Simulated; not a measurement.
```sh
dft run in.yaml --threads 2 --pin off --events-out ev --progress --plain --max-ram 4352MiB
```

```yaml
crystal:
  periodic: [false, false, false]
  atoms:
    - {symbol: C, position_ang: [-1.801484, 0.155410, -0.924102]}
    - {symbol: Si, position_ang: [-0.212180, 0.526011, -0.434370]}
    - {symbol: C, position_ang: [0.738566, -0.626192, 0.739565]}
    - {symbol: H, position_ang: [-2.266261, 0.885523, -1.605230]}
    - {symbol: H, position_ang: [0.771629, 1.665377, -0.714674]}
    - {symbol: H, position_ang: [1.023984, -0.122321, 1.669849]}
    - {symbol: H, position_ang: [1.656661, -1.013058, 0.283266]}
    - {symbol: H, position_ang: [0.089094, -1.470751, 0.985716]}
basis:
  gaussian: {orbitals: "def2-TZVPPD.json"}
total_charge: -1
hamiltonian: {xc: {name: wB97M-V}}
```

What structure does this define?

The species is C2H5Si(-). Its SMILES string is `[H]/[C-]=[SiH]/C`. It has no ring. Among its groups: Si–H bond. The point group is Cs. Coordination: 1 C bent; 1 Si trigonal planar; 1 C tetrahedral.

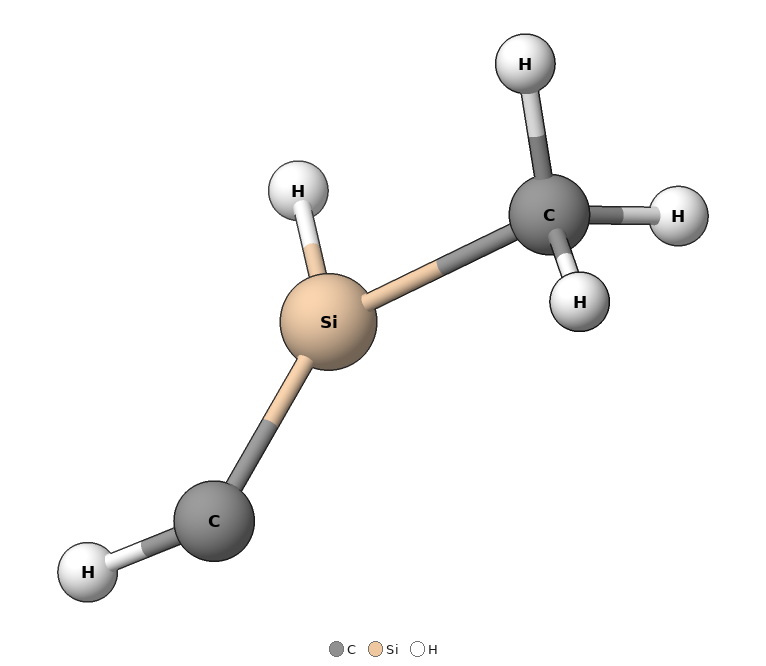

Run time: the wB97M-V/def2-TZVPPD run behind this (8 atoms in its input) took 10 s (wall time) on 2 threads of Arm Neoverse V2. The host was shared with other jobs. The program was a development build.
